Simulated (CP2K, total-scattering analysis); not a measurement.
**CaF2: neutron diffraction with isotope substitution**

Two samples of CaF2 (Ca 33.3, F 66.7 atom %; 300 K, fixed volume; ρ₀ = 0.0583 Å⁻³) differ only in the isotope of Ca: 40Ca (b = 4.78 fm) and 44Ca (b = 1.42 fm). Other lengths: F 5.654 fm. The data are simulated by ab initio molecular dynamics with CP2K (PBE-D3(BJ), Gaussian and plane waves, DZVP-MOLOPT-SR basis, GTH potentials, 400 Ry, CSVR thermostat, no spin, fixed volume). The average runs over 1.17 ps of 72 atoms, so shells between rare elements are rough. Mean temperature 298 K, largest m.s.d. 0.29 Å², energy drift -2 meV an atom (last third less first, no steady trend); the first quarter of the run is discarded. Preparation: a classical melt of ZrO2 with the elements renamed and the cell rescaled, then 0.2 ps at 2010 K with a cheaper basis (mean temperature of the first stage 2069 K), too short to forget the start in full. So short a stretch relaxes bonds and nearest shells but still remembers its start. It is rigid on the time of the run. A cell quenched within picoseconds keeps more over- and under-coordinated atoms than a real glass or film, so this is a model of such a quench. The partials come from the cell's reciprocal vectors below 4 Å⁻¹ and from g(r) above; absorption, incoherent and inelastic scattering are left out. F(Q) = Σ ci cj bi bj (Sij − 1), in barn per steradian and atom:

```
Q (Å⁻¹)    40Ca    44Ca  difference
    0.6  -0.267  -0.207      -0.060
    0.9  -0.254  -0.200      -0.053
    1.2  -0.234  -0.193      -0.041
    1.5  -0.201  -0.185      -0.016
    1.8  -0.178  -0.169      -0.008
    2.1  -0.164   0.010      -0.175
    2.4   0.012   0.113      -0.101
    2.7   0.072   0.073      -0.001
    3.0   0.105   0.033       0.071
    3.3   0.084  -0.006       0.091
    3.6   0.037  -0.027       0.065
    3.9  -0.021  -0.040       0.019
    4.2  -0.031  -0.003      -0.028
    4.5  -0.040   0.022      -0.062
    4.8  -0.048   0.011      -0.059
    5.1  -0.031  -0.009      -0.022
    5.4   0.003  -0.011       0.015
    5.7   0.026  -0.003       0.029
    6.0   0.035   0.005       0.030
    6.3   0.036   0.009       0.027
    6.6   0.021   0.008       0.013
    6.9  -0.006   0.004      -0.010
    7.2  -0.027  -0.001      -0.026
    7.5  -0.033  -0.007      -0.026
    7.8  -0.028  -0.013      -0.015
    8.1  -0.009  -0.009       0.000
    8.4   0.016   0.003       0.013
    8.7   0.030   0.011       0.020
    9.0   0.027   0.009       0.018
    9.3   0.012   0.005       0.007
    9.6  -0.005   0.001      -0.006
    9.9  -0.018  -0.004      -0.014
   10.2  -0.023  -0.008      -0.014
   10.5  -0.015  -0.007      -0.009
   10.8  -0.002  -0.001      -0.001
```

The first difference in real space, ΔG(r), in barn (from the pair functions, so without the broadening of a finite Q range):

first difference G(r), r (Å) and value: 1.62 -0.107, 1.70 -0.107, 1.78 -0.107, 1.86 -0.107, 1.94 -0.107, 2.02 -0.106, 2.10 -0.058, 2.18 0.192, 2.26 0.514, 2.34 0.490, 2.42 0.273, 2.50 0.095, 2.58 0.009, 2.66 -0.027, 2.74 -0.061, 2.82 -0.077, 2.90 -0.086, 2.98 -0.087, 3.06 -0.089, 3.14 -0.088, 3.22 -0.084, 3.30 -0.080, 3.38 -0.073, 3.46 -0.065, 3.54 -0.048, 3.62 -0.029, 3.70 -0.007, 3.78 0.000, 3.86 0.004, 3.94 0.007, 4.02 0.010, 4.10 0.012, 4.18 0.018, 4.26 0.021, 4.34 0.019, 4.42 0.017, 4.50 0.014, 4.58 0.016, 4.66 0.025, 4.74 0.029, 4.82 0.033

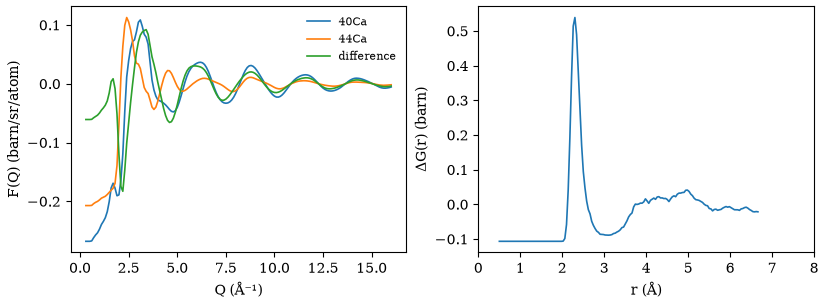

**Question.** Which pairs survive in the difference, and what is the first shell of Ca?

Pairs without Ca cancel. ΔG(r) = Σ W [g(r) − 1] with W = 2 c(Ca) c(j) b(j) Δb, and c(Ca)² (b₁² − b₂²) for Ca–Ca: Ca–Ca 0.0232, Ca–F 0.0844 barn. At small r, ΔG → −ΣW = -0.108; in this finite cell the Ca–Ca term carries (N − 1)/N with N = 24 atoms of Ca, which gives -0.107.

The first feature, at 2.29 Å, is Ca–F. n = 4πρ₀ c(F)/W ∫ r² [ΔG − ΔG(0)] dr up to 3.08 Å gives 6.4 F around each Ca; the coordinates give 6.43 up to 3.08 Å.

Shells of Ca from the coordinates: Ca–F at 2.29 Å, 6.4 neighbours to 3.08 Å; Ca–Ca at 3.74 Å, 11.2 neighbours to 5.16 Å, a soft count (first peaks with a usable minimum only).

Wall times in the study that this comes from, which may hold more runs than are used here (CP2K, dynamics, PBE-D3(BJ), CaF2, 72 atoms), all on 4 MPI ranks of Arm Neoverse V1, shared host:

| basis | wall time |
| --- | --- |
| SZV | 14 min |
| DZVP | 2.1 h |

[Logs are printed without paths, hosts, clocks, repeated set-up lines and the standing remarks that a program may print on its own settings, such as how far it seeks lower states.]
